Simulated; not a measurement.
**Single-point calculation, with input and output: Zr₃S**

Zr₃S (8 atoms in the cell), computed with DFT, PBE, plane waves, PAW, no spin polarisation.

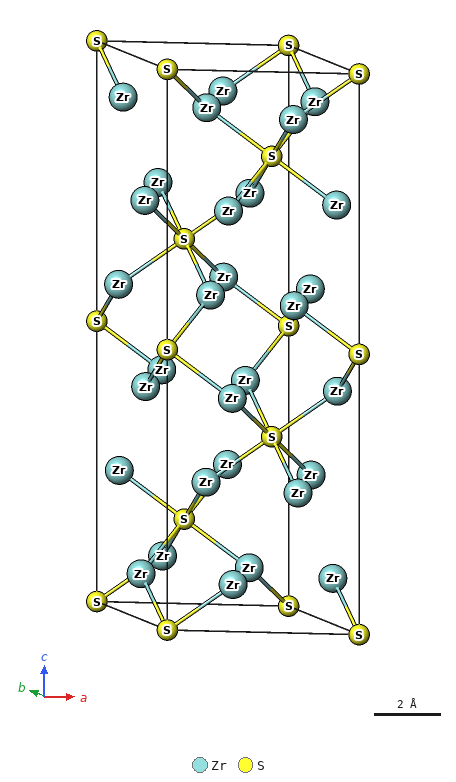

The structure (ball-and-stick view of the cell 3 times as large as that of the calculation, set on its symmetry axes, seen slightly off an axis). An atom can appear more than once, as a periodic image. Near neighbours in the periodic cell (some may lie outside the picture): Zr has 2 S at 2.48 Å; S has 6 Zr at 2.48 Å.

**Key numbers**

- outcome: converged
- space group (tolerance 0.01 Å): R-3c (167)
- electrons treated: 84
- free energy: −26913.2061 eV
- Fermi energy: 12.956 eV
- gap on the k-point mesh: none (metallic)
- pressure: −0.01 GPa
- largest force (length of the vector): under 0.001 eV/Å
- hardware: 4 threads of Intel Xeon (Granite Rapids), 16 GiB of memory available, shared host
- wall time: 2.1 s (CPU time 7.8 s)
- peak memory: 0.71 GiB

**Notes**

Settings chosen away from the usual ones: scf.occupations.width set to 0.05 (from 0.1).

**Input**
```yaml
crystal:
  lattice:
    - [2.9540857009, 1.7055421746, 5.7644392288]
    - [-2.9540857009, 1.7055421746, 5.7644392288]
    - [0.0, -3.4110843492, 5.7644392288]
  atoms:
    - { symbol: Zr, position: [0.0687863439, 0.4312136561, 0.75] }
    - { symbol: Zr, position: [0.75, 0.0687863439, 0.4312136561] }
    - { symbol: Zr, position: [0.4312136561, 0.75, 0.0687863439] }
    - { symbol: Zr, position: [0.9312136561, 0.5687863439, 0.25] }
    - { symbol: Zr, position: [0.25, 0.9312136561, 0.5687863439] }
    - { symbol: Zr, position: [0.5687863439, 0.25, 0.9312136561] }
    - { symbol: S, position: [0.5, 0.5, 0.5] }
    - { symbol: S, position: [0.0, 0.0, 0.0] }
basis:
  ecutwfc: 420
kpoints:
  mp_grid: { grid: [6, 6, 6] }
hamiltonian:
  xc: pbe
scf:
  occupations: { method: gaussian, width: 0.05 }
output:
  forces: true
  eigenvalues: true
  stress: true
```

Launched with:
```bash
dft run input.yaml --threads 4 --pin off --max-ram 12288MiB --backend cpu --events-out ev --progress --plain --runs-dir out
```

**What the program printed**
```
Engine: dft, x86_64-unknown-linux-gnu
Pseudopotentials: kind: paw
Pseudopotential: Zr, paw, valence charge 12, recommended cutoff 420 eV (normal), Zr.paw
Pseudopotential: S, paw, valence charge 6, recommended cutoff 420 eV (normal), S.paw
Functional definition: PBE
  parameter kappa = 0.804
  parameter beta = 0.06672455060314922
  exchange = pbe_x(kappa = kappa, mu = beta*pi^2/3)
  correlation = pbe_c(beta = beta)
Crystal: 8 atoms, lattice volume = 174.258 Å³
Basis set: ecut = 420 eV, 3385 PW (Γ), exchange–correlation on 90×90×90 points (8 copies of the dense FFT grid, shifted against one another)
Bands: 51, of which v1, the nominal top of the filled ones, is band 42 counted from 1 (41 counted from 0)
Symmetry: 12 space group operations
Space group: R-3c (ITA 167), of the structure as read, at distance tolerance 5.6e-5 Å
k-points: 32 of 216
Non-local potential: Zr, projectors of the file, l = 0: 3, l = 1: 2, l = 2: 2, l = 3: 2
Non-local potential: S, projectors of the file, l = 0: 2, l = 1: 2, l = 2: 2
PAW form: soft (Blöchl's): semilocal exchange-correlation on the pseudo side does not see the compensation charge
PAW one-centre angular grid: Zr, 590 points (default); XC on 64 Gauss nodes
PAW one-centre angular grid: S, 110 points (default); XC on 64 Gauss nodes
Initial density: superposition of atomic densities (neutral atoms: chi_scale 0, normalization atom), corrected by the library's trained network
Initial wavefunctions: pseudopotential atomic-orbital guess
Functional: x = pbe(κ = 0.804, μ = 0.2195149727645171), c = pbe(β = 0.06672455060314922)
SCF iter   1: F=—  HF=-26913.272322 eV  |F-HF|=—  |Δ(HF+E_count)|=         —  Δρ=7.27e-3  dr2=2.24e-1  ethr=1.77e-3  ⟨swp⟩=6.7  Hψ=6590  notcnv=0
preconditioner: auto → Resta (q_TF=auto, 2.416 Å⁻¹)  ε∞=10.5  [insulator: Δε(μ)=0.091 eV  Ē_g=5.483 eV  σ=0.050 eV  W_gap=0.75  n_scr=46 (ndim 8)  ℏωp=16.9 eV  f_vac=0.000  D(μ)=1.78/eV (n_scr^D=8)  ε∞_Penn≈10.5]
SCF iter   2: F=—  HF=-26913.220637 eV  |F-HF|=—  |Δ(HF+E_count)|=   5.17e-2  Δρ=3.78e-3  dr2=5.61e-2  ethr=2.67e-4  ⟨swp⟩=2.0  Hψ=2402  notcnv=0  defer=79
SCF iter   3: F=—  HF=-26913.206213 eV  |F-HF|=—  |Δ(HF+E_count)|=   1.44e-2  Δρ=7.56e-4  dr2=1.10e-3  ethr=6.68e-5  ⟨swp⟩=2.0  Hψ=2162  notcnv=0  defer=85
SCF iter   4: F=—  HF=-26913.206027 eV  |F-HF|=—  |Δ(HF+E_count)|=   1.87e-4  Δρ=1.35e-4  dr2=2.94e-5  ethr=1.31e-6  ⟨swp⟩=2.0  Hψ=1961  notcnv=0  defer=54
automatic band count: iteration 4 solves 50 bands in place of 51: the levels show a gap, and the empty bands left out lie too high to hold charge; the band table lists the bands solved (type scf.n_extra_bands for more)
SCF iter   5: F=—  HF=-26913.206064 eV  |F-HF|=—  |Δ(HF+E_count)|=   3.74e-5  Δρ=2.40e-5  dr2=8.60e-7  ethr=3.50e-8  ⟨swp⟩=2.1  Hψ=2849  notcnv=0  defer=66
SCF iter   6: F=-26913.206064 eV  HF=-26913.206064 eV  |F-HF|=5.93e-10  |Δ(HF+E_count)|=   1.36e-7  Δρ=3.80e-6  dr2=2.31e-8  ethr=1.19e-10  ⟨swp⟩=9.8  Hψ=6364  notcnv=0
SCF 1 converged in 6 iterations: F = -26913.206064 eV  dr2 = 2.31e-8
  greatest PAW one-centre occupation: 0.996 electrons in one spin orbital (limit 2), on the Zr atom at site 4 (counted from 0), in its partial waves of l = 0
SCF converged after 6 iterations
Free energy (F): -26913.206064 eV
Harris-Foulkes:  -26913.206064 eV  (|F-HF|=5.93e-10)
Internal energy: -26913.203822 eV  (E = F + TS)
E sigma→0 (E₀):  -26913.204943 eV
Entropy (-TS):   -0.002242 eV (-0.280 meV/atom)
Fermi energy:    12.956146 eV
--- Per-component energies (eV) ---
  E_band       = -623.796236
  E_kinetic    = 2218.593349
  E_local      = -4231.329878  (includes V_loc(G=0)·N_el)
  E_nonlocal   = 533.827556
  E_hartree    = 1335.841869
  E_xc         = -1167.356789
  E_vxc        = -1324.968803  (∫ρ·V_xc dr)
  E_paw        = -18924.501771  (= ΣΔE_a)
  E_vpaw       = -491.599550  (= ΣTr[D̂ρ^β])
  E_aug_tail   = 0.000147  (compensation charges beyond the density's cutoff)
  E_ewald      = -6678.278306
  E_smearing   = -0.002242  (= −TS)
  E_closure    = -0.000000  (closes the sum)
  Σ components = -26913.206064   (vs F -26913.206064, Δ=0.00e0)
--- Forces (eV/Å), atoms counted from 1 ---
  atom   1  Zr     0.00021648     0.00000000     0.00000000
  atom   2  Zr    -0.00010824     0.00018748     0.00000000
  atom   3  Zr    -0.00010824    -0.00018748    -0.00000000
  atom   4  Zr    -0.00021648    -0.00000000    -0.00000000
  atom   5  Zr     0.00010824    -0.00018748     0.00000000
  atom   6  Zr     0.00010824     0.00018748     0.00000000
  atom   7  S      0.00000000     0.00000000     0.00000000
  atom   8  S      0.00000000     0.00000000     0.00000000
  max |Σ_I F_I| component: 1.37e-17 eV/Å
--- Stress (GPa, compression-positive) ---
       -0.029372      -0.000000       0.000000
       -0.000000      -0.029372       0.000000
        0.000000       0.000000       0.028135
  P = ⅓ Tr σ = -0.0102 GPa (-0.102 kbar)
--- Band table (eV; the first three rows and the last of 32) ---
  k-point 0: bands = ["-36.0598", "-36.0079", "-35.9803", "-35.9803", "-35.9783", "-35.9783", "-14.5099", "-14.3094", "-14.3094", "-14.2204", "-14.1952", "-14.1856", "-14.1856", "-14.1752", "-14.1616", "-14.0433", "-14.0433", "-13.9349", "-13.9349", "-13.8616", "-13.8540", "-13.8540", "-13.8145", "-13.8145", "-1.9280", "-1.0417", "6.5945", "6.6888", "6.6888", "7.7970", "8.0865", "8.0865", "9.2170", "11.5273", "11.5273", "11.7348", "11.9873", "12.2839", "12.2839", "12.4017", "12.8244", "12.8312", "13.1515", "13.1515", "13.7030", "13.7030", "13.8047", "13.8047", "14.0716", "14.3649"]
  k-point 1: bands = ["-36.0543", "-36.0057", "-35.9853", "-35.9826", "-35.9791", "-35.9782", "-14.5028", "-14.3465", "-14.3121", "-14.2497", "-14.2413", "-14.1406", "-14.1386", "-14.1182", "-14.0915", "-14.0649", "-14.0463", "-13.9361", "-13.9289", "-13.8836", "-13.8768", "-13.8612", "-13.8488", "-13.8220", "-1.8628", "-1.1019", "6.6933", "6.7089", "6.7653", "7.7095", "7.9370", "7.9411", "9.5426", "11.2827", "11.4317", "11.7454", "11.9283", "12.0979", "12.2203", "12.4718", "12.7034", "12.9766", "13.1046", "13.3302", "13.5470", "13.6266", "13.8140", "13.8624", "14.1089", "14.3758"]
  k-point 2: bands = ["-36.0395", "-36.0043", "-35.9934", "-35.9852", "-35.9820", "-35.9810", "-14.4780", "-14.3978", "-14.3055", "-14.2546", "-14.2171", "-14.1392", "-14.1057", "-14.0657", "-14.0515", "-14.0257", "-14.0236", "-13.9633", "-13.9394", "-13.9365", "-13.9123", "-13.8817", "-13.8715", "-13.8469", "-1.6932", "-1.2614", "6.7953", "6.9309", "7.0208", "7.4999", "7.5598", "7.6528", "10.2275", "11.1760", "11.2597", "11.4794", "11.7544", "11.7647", "12.0149", "12.1178", "12.7175", "12.7989", "13.1512", "13.4152", "13.6214", "13.9231", "13.9661", "14.2994", "14.5516", "14.6117"]
  k-point 31: bands = ["-36.0339", "-36.0339", "-35.9793", "-35.9793", "-35.9793", "-35.9793", "-14.3497", "-14.3497", "-14.2256", "-14.2256", "-14.2256", "-14.2256", "-14.1671", "-14.1671", "-14.0513", "-14.0513", "-14.0108", "-14.0108", "-14.0108", "-14.0108", "-13.8362", "-13.8362", "-13.8362", "-13.8362", "-1.4850", "-1.4850", "7.0273", "7.0273", "7.2990", "7.2990", "7.2990", "7.2990", "10.9212", "10.9212", "11.6863", "11.6863", "11.9062", "11.9062", "11.9062", "11.9062", "12.5415", "12.5415", "13.3777", "13.3777", "13.3777", "13.3777", "14.9138", "14.9138", "14.9138", "14.9138"]
```

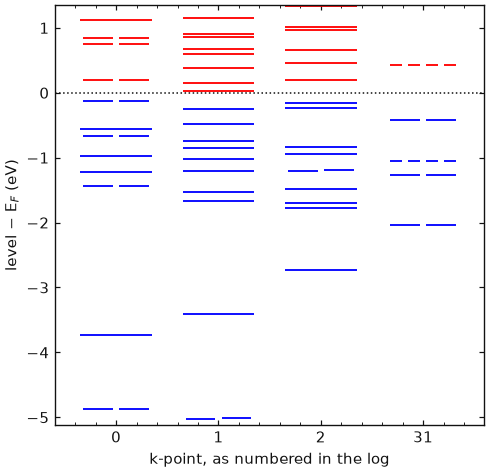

Kohn–Sham levels near the Fermi level (dotted) at the few k-points that the log prints; levels within 0.02 eV of each other stand side by side. The system is metallic on the full mesh.
